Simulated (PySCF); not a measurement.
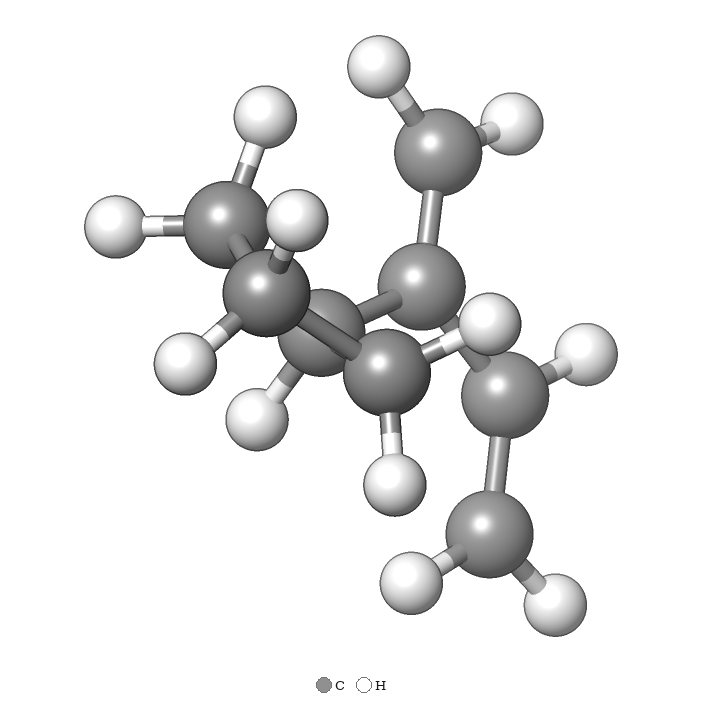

Geometry: an image of a reaction path computed with GFN2-xTB, not a minimum. Properties computed with PBE0/pcSseg-1, gas phase (PySCF 2.14.0).

What is the HOMO energy (Kohn–Sham orbital)?

−6.69 eV.

What is the LUMO energy (Kohn–Sham orbital)?

−0.66 eV.

Estimate the dipole moment.

0.32 D.

Cost: the PBE0/pcSseg-1 NMR shielding run behind this (20 atoms in its input) needed 62 s (wall time) on one thread (processor not recorded).
